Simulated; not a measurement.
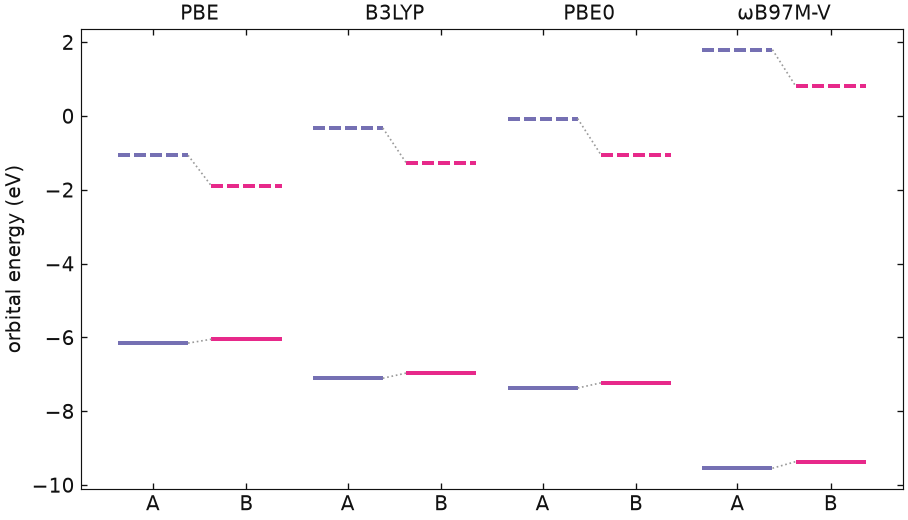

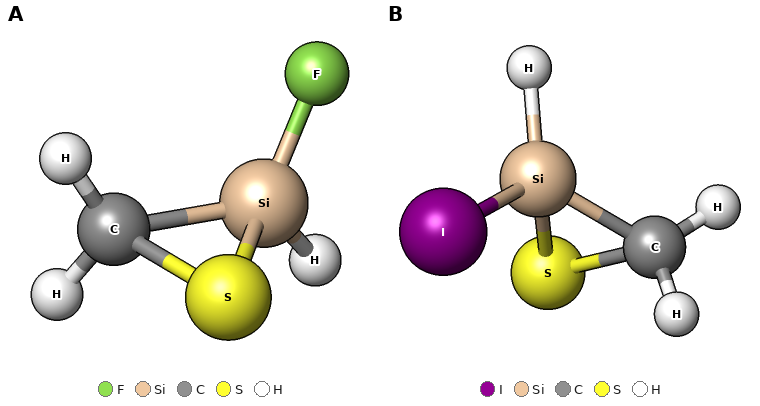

One change: A, CH₃FSSi (SMILES F[Si@@H]1CS1), becomes B, CH₃ISSi (SMILES I[Si@H]1CS1). F on Si is replaced by I. HOMO (solid) and LUMO (dashed) computed in def2-TZVPP at PBE0-D4/def2-TZVP geometries, both minima by their frequencies, gas phase. Empty levels above zero depend strongly on the basis.

What does the change do to HOMO and LUMO?

PBE: the HOMO rises by 0.11 eV, the LUMO falls by 0.83 eV, and the separation goes from 5.09 to 4.15 eV. B3LYP: the HOMO rises by 0.14 eV, the LUMO falls by 0.94 eV, and the separation goes from 6.78 to 5.70 eV. PBE0: the HOMO rises by 0.14 eV, the LUMO falls by 0.98 eV, and the separation goes from 7.30 to 6.18 eV. ωB97M-V: the HOMO rises by 0.18 eV, the LUMO falls by 0.99 eV, and the separation goes from 11.34 to 10.17 eV.

Do the functionals agree on the effect?

They agree on the direction for both levels; the HOMO shift lies between 0.11 and 0.18 eV and the LUMO shift between −0.99 and −0.83 eV, while the separations themselves differ by up to 6.3 eV between functionals.

Note: core potentials past krypton; spin-orbit coupling is left out, and with I it can shift these values.
